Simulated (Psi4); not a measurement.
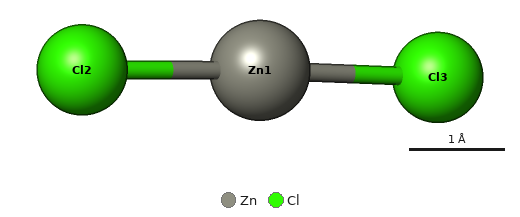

The structure as given in the input (ball-and-stick view, seen at a tilt; atoms are numbered from 1 in the order of the input). Sticks mark near contacts. Bond lengths as drawn: Cl–Zn 2.14 to 2.15 Å.

Run report: ZnCl₂, property calculation

System: ZnCl₂, SMILES [Cl][Zn][Cl].
Method: LC-BOP/def2-QZVPP, RKS (Psi4 1.11).

The run did not end well. The geometry comes from this level: GFN2-xTB.

**Input (input.dat)**
```
memory 1.6 GB

molecule system {
  0 1
  Zn    -0.020200    -0.011640     0.000100
  Cl    -0.007360    -0.015790     2.144600
  Cl     0.027560     0.027430    -2.144700
}

set {
  basis           def2-QZVPP
  reference       rks
  scf_type        disk_df
  maxiter         6
  fail_on_maxiter false
}

e_tot, wfn = energy('lc-bop', return_wfn=True)
oeprop(wfn, 'MBIS_CHARGES', 'WIBERG_LOWDIN_INDICES', 'ESP_AT_NUCLEI')
print_variables()
```

Run on 1 thread of AMD EPYC (Zen 3), 16 GiB of memory available, shared host.

Launched with:
```bash
psi4 input.dat output.dat -n 1
```

**The program's output**
```
Psi4 1.11 release

   => Loading Basis Set <=

    Name: DEF2-QZVPP
    Role: ORBITAL
    Keyword: BASIS

         ---------------------------------------------------------
                                   SCF
                              RKS Reference
                        1 Threads,   1525 MiB Core
         ---------------------------------------------------------

  ==> Geometry <==

    Molecular point group: cs
    Full point group: Cs

    Geometry (in Angstrom), charge = 0, multiplicity = 1:

       Center              X                  Y                   Z               Mass
    ------------   -----------------  -----------------  -----------------  -----------------
         ZN           0.018270111700     0.000078367200     0.000000000000    63.929142010000
         CL           0.009216787847     2.144601711775     0.000000000000    34.968852682000
         CL          -0.042617728278    -2.144744980641     0.000000000000    34.968852682000

  Running in cs symmetry.

  Rotational constants: A =    412.82122  B =      0.05240  C =      0.05239 [cm^-1]
  Rotational constants: A = 12376068.89440  B =   1570.79706  C =   1570.59771 [MHz]
  Nuclear repulsion =  287.274611560908056

  Charge       = 0
  Multiplicity = 1
  Electrons    = 64
  Nalpha       = 32
  Nbeta        = 32

  ==> Algorithm <==

  SCF Algorithm Type is DISK_DF.
  DIIS enabled.
  MOM disabled.
  Fractional occupation disabled.
  Guess Type is SAD.
  Energy threshold   = 1.00e-06
  Density threshold  = 1.00e-06
  Integral threshold = 1.00e-12

  ==> Primary Basis <==

  Basis Set: DEF2-QZVPP
    Blend: DEF2-QZVPP
    Number of shells: 72
    Number of basis functions: 240
    Number of Cartesian functions: 301
    Spherical Harmonics?: true
    Max angular momentum: 4

  ==> DFT Potential <==

   => LibXC <=

    Version 7.1.2

   => Composite Functional: LC-BOP <=

    LC-BOP GGA Exchange-Correlation Functional

    Deriv               =              1
    GGA                 =           TRUE
    Meta                =          FALSE

    Exchange Hybrid     =          FALSE
    MP2 Hybrid          =          FALSE

   => Exchange Functionals <=

    1.0000   Short-range recipe for B88 functional - erf [omega = 0.4700]

   => Exact (HF) Exchange <=

    1.0000            HF,LR [omega = 0.4700]

   => Correlation Functionals <=

    1.0000   one-parameter progressive functional (B88 version)

   => LibXC Density Thresholds  <==

    XC_HYB_GGA_XC_LC_BOP:  1.00E-14

   => Molecular Quadrature <=

    Radial Scheme          =       TREUTLER
    Pruning Scheme         =           NONE
    Nuclear Scheme         =       TREUTLER

    Blocking Scheme        =         OCTREE
    BS radius alpha        =              1
    Pruning alpha          =              1
    Radial Points          =             75
    Spherical Points       =            302
    Total Points           =          65594
    Total Blocks           =            605
    Max Points             =            256
    Max Functions          =            221
    Weights Tolerance      =       1.00E-15

   => Loading Basis Set <=

    Name: (DEF2-QZVPP AUX)
    Role: JKFIT
    Keyword: DF_BASIS_SCF

  ==> Integral Setup <==

  ==> DiskDFJK: Density-Fitted J/K Matrices <==

    J tasked:                  Yes
    K tasked:                   No
    wK tasked:                 Yes
    Omega:               4.700E-01
    Integrals threads:           1
    Memory [MiB]:              854
    Algorithm:                Core
    Integral Cache:           NONE
    Schwarz Cutoff:          1E-12
    Fitting Condition:       1E-10

   => Auxiliary Basis Set <=

  Basis Set: (DEF2-QZVPP AUX)
    Blend: DEF2-UNIVERSAL-JKFIT
    Number of shells: 134
    Number of basis functions: 520
    Number of Cartesian functions: 687
    Spherical Harmonics?: true
    Max angular momentum: 6

  Cached 100.0% of DFT collocation blocks in 0.283 [GiB].

  Minimum eigenvalue in the overlap matrix is 5.3475372320E-04.
  Reciprocal condition number of the overlap matrix is 9.7492102123E-05.
    Using symmetric orthogonalization.

  ==> Pre-Iterations <==

  SCF Guess: Superposition of Atomic Densities via on-the-fly atomic UHF (no occupation information).

   -------------------------
    Irrep   Nso     Nmo
   -------------------------
     A'       156     156
     A"        84      84
   -------------------------
    Total     240     240
   -------------------------

  ==> Iterations <==

                           Total Energy        Delta E     RMS |[F,P]|

   @DF-RKS iter SAD: -2695.68857308852239   -2.69569e+03   0.00000e+00
    Occupation by irrep:
             Ap   App
    DOCC [    25,    7 ]
    NA   [    25,    7 ]
    NB   [    25,    7 ]

   @DF-RKS iter   1: -2696.39563629270378   -7.07063e-01   2.35227e-02 DIIS/ADIIS
    Occupation by irrep:
             Ap   App
    DOCC [    24,    8 ]
    NA   [    24,    8 ]
    NB   [    24,    8 ]

   @DF-RKS iter   2: -2647.35180788027492    4.90438e+01   5.20894e-02 DIIS/ADIIS
   @DF-RKS iter   3: -2698.83416431228261   -5.14824e+01   4.02091e-03 DIIS/ADIIS
   @DF-RKS iter   4: -2699.05894402024614   -2.24780e-01   1.59540e-03 DIIS/ADIIS
   @DF-RKS iter   5: -2699.08521534949432   -2.62713e-02   8.32846e-04 DIIS/ADIIS
   @DF-RKS iter   6: -2699.08850755783988   -3.29221e-03   1.02138e-04 DIIS/ADIIS

PsiException: Could not converge SCF iterations in 6 iterations.

  Energy and/or wave function did not converge, but proceeding anyway.

  ==> Post-Iterations <==

   Electrons on quadrature grid:
      Ntotal   =   64.0000002260 ; deviation = 2.260e-07

    Orbital Energies [Eh]
    ---------------------

    Doubly Occupied:

       1Ap  -346.132411     2Ap  -100.934535     3Ap  -100.934429
       4Ap   -41.997677     1App  -37.075799     5Ap   -37.075797
       6Ap   -37.072577     7Ap    -9.415019     8Ap    -9.414905
       9Ap    -7.238067    10Ap    -7.237957     2App   -7.232137
      11Ap    -7.232136     3App   -7.232022    12Ap    -7.232021
      13Ap    -4.946058     4App   -3.382533    14Ap    -3.382531
      15Ap    -3.375070    16Ap    -0.979938    17Ap    -0.967064
      18Ap    -0.717301     5App   -0.717301     6App   -0.716641
      19Ap    -0.716637    20Ap    -0.715717    21Ap    -0.524095
      22Ap    -0.487924     7App   -0.462063    23Ap    -0.462055
       8App   -0.445536    24Ap    -0.445532

    Virtual:

      25Ap     0.003900     9App    0.041315    26Ap     0.041470
      27Ap     0.093890    28Ap     0.106411    10App    0.128864
      29Ap     0.128961    11App    0.193918    30Ap     0.193918
      31Ap     0.206063    32Ap     0.248730    12App    0.280401
      33Ap     0.280429    34Ap     0.292763    13App    0.292993
      35Ap     0.337050    14App    0.337093    36Ap     0.346638
      37Ap     0.400529    38Ap     0.426034    39Ap     0.429201
      15App    0.430805    40Ap     0.430807    16App    0.487545
      41Ap     0.487546    17App    0.523431    42Ap     0.523584
      43Ap     0.591466    18App    0.591703    44Ap     0.611132
      19App    0.611222    20App    0.691108    45Ap     0.691109
      46Ap     0.703405    47Ap     0.723205    48Ap     0.773124
      49Ap     0.859701    21App    0.860848    50Ap     0.880546
      22App    0.901925    51Ap     0.901925    23App    0.955666
      52Ap     0.955669    53Ap     1.085534    54Ap     1.178415
      24App    1.196507    55Ap     1.196704    56Ap     1.247143
      25App    1.247178    57Ap     1.270612    26App    1.270736
      58Ap     1.294939    27App    1.294943    59Ap     1.318872
      28App    1.318876    60Ap     1.332674    61Ap     1.397753
      29App    1.426065    62Ap     1.426159    30App    1.454021
      63Ap     1.454235    64Ap     1.458891    31App    1.458891
      32App    1.476798    65Ap     1.476799    66Ap     1.501342
      33App    1.501345    67Ap     1.633904    68Ap     1.636523
      34App    1.696537    69Ap     1.696543    35App    1.852057
      70Ap     1.853353    71Ap     1.912613    72Ap     1.994493
      36App    1.994636    73Ap     2.105435    37App    2.105438
      74Ap     2.143061    38App    2.163325    75Ap     2.170749
      76Ap     2.345637    77Ap     2.359467    78Ap     2.458542
      39App    2.458670    79Ap     2.552257    40App    2.887381
      80Ap     2.887382    81Ap     2.960914    41App    2.960915
      82Ap     3.099884    83Ap     3.149772    42App    3.149884
      84Ap     3.227246    85Ap     3.335614    43App    3.335626
      86Ap     3.358801    44App    3.358817    45App    3.421908
      87Ap     3.422182    88Ap     3.471045    89Ap     3.511537
      46App    3.511677    90Ap     3.727511    47App    3.727512
      91Ap     3.728371    48App    3.728379    92Ap     3.737952
      49App    3.737954    50App    3.740647    51App    3.740777
      93Ap     3.740909    94Ap     3.741039    95Ap     3.763499
      96Ap     3.772893    52App    3.774452    97Ap     3.777222
      53App    3.777248    98Ap     3.798716    54App    3.847459
      99Ap     3.847928   100Ap     3.908425   101Ap     3.996606
      55App    3.997025   102Ap     4.001518   103Ap     4.029631
      56App    4.029647    57App    4.049025   104Ap     4.049038
      58App    4.057555   105Ap     4.057570    59App    4.073963
     106Ap     4.074016    60App    4.182326   107Ap     4.182356
     108Ap     4.240725   109Ap     4.338720    61App    4.342356
     110Ap     4.455501   111Ap     4.641353    62App    4.641755
     112Ap     5.037017   113Ap     5.140488   114Ap     6.065867
      63App    6.065869    64App    6.205405   115Ap     6.205987
     116Ap     6.727031   117Ap     8.116139    65App    8.116139
     118Ap     8.137464    66App    8.137758   119Ap     8.142470
      67App    8.142492   120Ap     8.153582    68App    8.153632
      69App    8.159386   121Ap     8.159451    70App    8.230680
     122Ap     8.230716   123Ap     8.248370    71App    8.290851
     124Ap     8.291173   125Ap     8.340409   126Ap     8.684257
     127Ap     8.808314    72App   10.719035   128Ap    10.719107
      73App   10.733033   129Ap    10.733102    74App   10.776078
     130Ap    10.776470   131Ap    10.855497    75App   10.855517
     132Ap    10.939363   133Ap    11.072022   134Ap    13.580972
     135Ap    23.925405    76App   23.925407   136Ap    23.954336
      77App   23.954358    78App   24.035246   137Ap    24.035483
     138Ap    24.199566   139Ap    27.566563    79App   27.566605
     140Ap    27.571154    80App   27.571157    81App   27.576049
     141Ap    27.576150    82App   27.598769   142Ap    27.598936
     143Ap    27.639879   144Ap    28.670167   145Ap    28.696614
     146Ap    41.587330    83App   41.587331   147Ap    41.591091
      84App   41.591104   148Ap    41.619850   149Ap    41.644598
     150Ap    46.664922   151Ap    97.943517   152Ap    97.971615
     153Ap   157.501037   154Ap   524.255968   155Ap   524.305173
     156Ap  1002.568156

    Final Occupation by Irrep:
             Ap   App
    DOCC [    24,    8 ]
    NA   [    24,    8 ]
    NB   [    24,    8 ]

  @DF-RKS Final Energy: -2699.08850755783988

   => Energetics <=

    Nuclear Repulsion Energy =            287.2746115609080562
    One-Electron Energy =               -4325.2847339180098061
    Two-Electron Energy =                1449.9818346183474205
    DFT Exchange-Correlation Energy =    -111.0602198190849776
    Empirical Dispersion Energy =           0.0000000000000000
    VV10 Nonlocal Energy =                  0.0000000000000000
    Total Energy =                      -2699.0885075578394208

Computation Completed

Properties will be evaluated at   0.000000,   0.000000,   0.000000 [a0]

Properties computed using the SCF density matrix

 Multipole Moments:

 ------------------------------------------------------------------------------------
     Multipole            Electronic (a.u.)      Nuclear  (a.u.)        Total (a.u.)
 ------------------------------------------------------------------------------------

 L = 1.  Multiply by 2.5417464519 to convert [e a0] to [Debye]
 Dipole X            :          0.0864955           -0.0372515            0.0492440
 Dipole Y            :          0.0014418           -0.0001598            0.0012820
 Dipole Z            :          0.0000000            0.0000000            0.0000000
 Magnitude           :                                                    0.0492607

 ------------------------------------------------------------------------------------

	total time  =         19 seconds =       0.32 minutes

Properties will be evaluated at   0.000000,   0.000000,   0.000000 [a0]
OEProp: No title given, name of density matrix used for the following properties is 'SCF density'

 Electrostatic potentials at the nuclear coordinates:
 ---------------------------------------------
   Center     Electrostatic Potential (a.u.)
 ---------------------------------------------
    1 ZN           -141.833716944100
    2 CL           -64.423409947973
    3 CL           -64.423504697806
 ---------------------------------------------
  ==> Computing MBIS Charges <==

  Electron Count from Grid (Expected Number): 64.00000 (64.00000)
  Difference:  0.00000

  MBIS Charges: (a.u.)
   Center  Symbol  Z      Pop.       Charge
      1      ZN   30   28.889414    1.110586
      2      CL   17   17.555185   -0.555185
      3      CL   17   17.555401   -0.555401

  MBIS Dipoles: [e a0]
   Center  Symbol  Z        X           Y           Z
      1      ZN   30    0.002896   -0.000150   -0.000000
      2      CL   17   -0.006032    0.620625   -0.000000
      3      CL   17   -0.021025   -0.620384    0.000000

  MBIS Quadrupoles: [e a0^2]
   Center  Symbol  Z      XX        XY        XZ        YY        YZ        ZZ
      1      ZN   30   -7.1956   -0.0056    0.0000   -7.6614   -0.0000   -7.1955
      2      CL   17   -10.5798    0.0003    0.0000   -10.5247   -0.0000   -10.5798
      3      CL   17   -10.5810    0.0010   -0.0000   -10.5261    0.0000   -10.5810

  MBIS Octupoles: [e a0^3]
   Center  Symbol  Z      XXX       XXY       XXZ       XYY       XYZ       XZZ       YYY       YYZ       YZZ       ZZZ
      1      ZN   30    0.0167   -0.0001    0.0000    0.0065   -0.0000    0.0056   -0.0001    0.0000   -0.0001    0.0000
      2      CL   17   -0.0383    1.1762   -0.0000   -0.0159   -0.0000   -0.0128    3.6986    0.0000    1.1762    0.0000
      3      CL   17   -0.1236   -1.1760   -0.0000   -0.0484    0.0000   -0.0412   -3.6983    0.0000   -1.1757    0.0000

  MBIS Radial Moments:
   Center  Symbol  Z      [a0^2]      [a0^3]      [a0^4]
      1      ZN   30   22.052510   40.978197   108.141110
      2      CL   17   31.684377   78.455432   234.806439
      3      CL   17   31.688109   78.469859   234.865306

  MBIS Valence Widths: [a0]
   Center  Symbol  Z     Width
      1      ZN   30    0.578300
      2      CL   17    0.543112
      3      CL   17    0.543142

  MBIS Valence Charges: (a.u.)
   Center  Symbol  Z     Charge
      1      ZN   30   -2.411603
      2      CL   17   -8.910579
      3      CL   17   -8.910624

  Wiberg Bond Indices using Orthogonal Lowdin Orbitals:

  Irrep: 1 Size: 3 x 3

                 1                   2                   3

    1     0.00000000000000     1.96844828261269     1.96631248921004
    2     1.96844828261269     0.00000000000000     0.04230589817683
    3     1.96631248921004     0.04230589817683     0.00000000000000

  Atomic Valences:

 #  #
 Irrep: 1
      1:    3.934760771822732
      2:    2.010754180789517
      3:    2.008618387386873

  Variable Map:
  ----------------------------------------------------------------------------
  "CURRENT ENERGY"              =>   -2699.088507557840
  "CURRENT REFERENCE ENERGY"    =>   -2699.088507557840
  "DD SOLVATION ENERGY"         =>       0.000000000000
  "DFT FUNCTIONAL TOTAL ENERGY" =>   -2699.088507557839
  "DFT TOTAL ENERGY"            =>   -2699.088507557839
  "DFT VV10 ENERGY"             =>       0.000000000000
  "DFT XC ENERGY"               =>    -111.060219819085
  "ESP AT CENTER 1"             =>    -141.833716944100
  "ESP AT CENTER 2"             =>     -64.423409947973
  "ESP AT CENTER 3"             =>     -64.423504697806
  "GRID ELECTRONS ALPHA"        =>      32.000000112998
  "GRID ELECTRONS BETA"         =>      32.000000112998
  "GRID ELECTRONS TOTAL"        =>      64.000000225995
  "NUCLEAR REPULSION ENERGY"    =>     287.274611560908
  "ONE-ELECTRON ENERGY"         =>   -4325.284733918010
  "PCM POLARIZATION ENERGY"     =>       0.000000000000
  "PE ENERGY"                   =>       0.000000000000
  "SCF ITERATION ENERGY"        =>   -2699.088507557840
  "SCF ITERATIONS"              =>       6.000000000000
  "SCF TOTAL ENERGY"            =>   -2699.088507557840
  "TWO-ELECTRON ENERGY"         =>    1449.981834618347
  "XC GRID RADIAL POINTS"       =>      75.000000000000
  "XC GRID SPHERICAL POINTS"    =>     302.000000000000
  "XC GRID TOTAL POINTS"        =>   65594.000000000000

  Array Variable Map:
  ----------------------------------------------------------------------------
  "CURRENT DIPOLE"              =>       0.049243968253 ... 0.000000000000 1 by 3
  "SCF DIPOLE"                  =>       0.049243968253 ... 0.000000000000 1 by 3
  "SCF TOTAL ENERGIES"          =>   -2695.688573088522 ... -2699.088507557840 1 by 7

    Psi4 run time: 0:00:32.47
```

**What the run reported**

```csv
quantity,value
outcome,not converged
basis functions,240
wall time,36 s
peak memory,0.95 GiB
```

**What went wrong**

Some settings of this run were drawn to be unusual or wrong (maxiter set to 6; fail_on_maxiter set to false). The run did not converge: “PsiException: Could not converge SCF iterations in 6 iterations.” Its last values are not results.
